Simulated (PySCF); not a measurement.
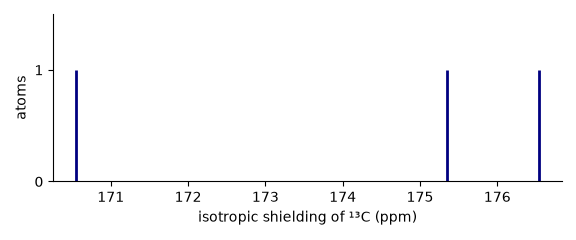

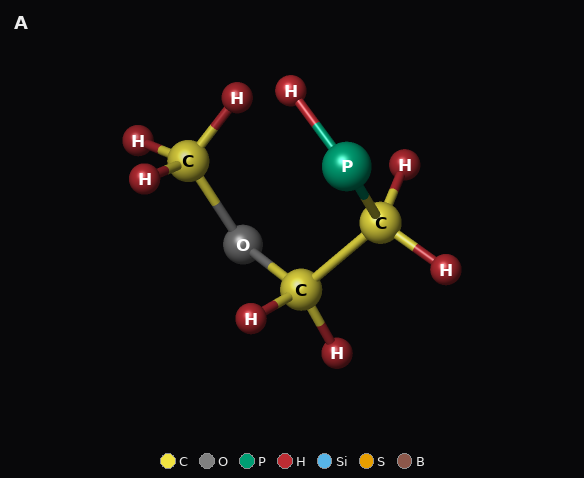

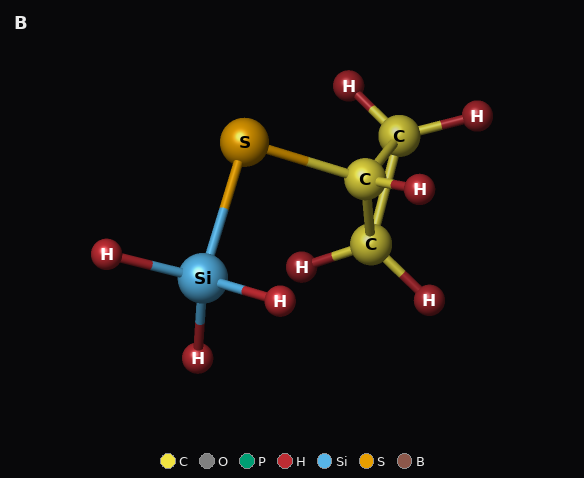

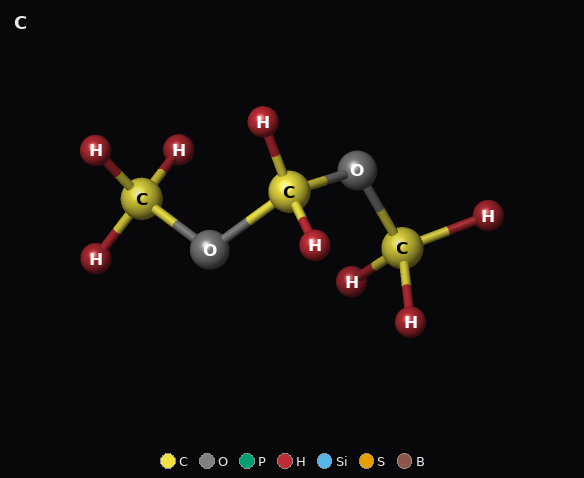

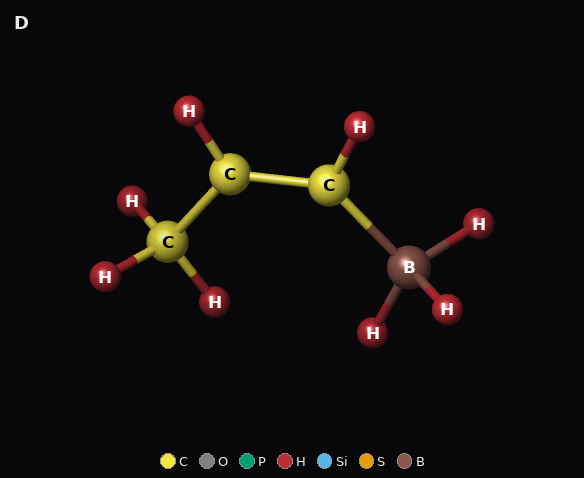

The sticks are computed shieldings of one of the molecules, for one fixed geometry (GFN2-xTB) with near-equal lines merged to their mean. Low shielding means a high chemical shift. Method: GIAO PBE0/pcSseg-1 NMR shielding, non-relativistic, gas phase (PySCF 2.14.0).

Match the spectrum to a structure.

Answer. B, `[SiH3]SC1CC1`. Its 3 C atoms give lines at 170.6, 175.3, 176.5 ppm.

The geometry is semi-empirical. Around Si such bond lengths and angles can be off by a tenth of an ångström or more and by several degrees, and values that hang on the shape move with them.

Timing: 4 timed runs behind this (PBE0/pcSseg-1 NMR shielding; inputs of 12 to 13 atoms) took 6.2 to 12 s of wall time each, on one thread (processor not recorded).
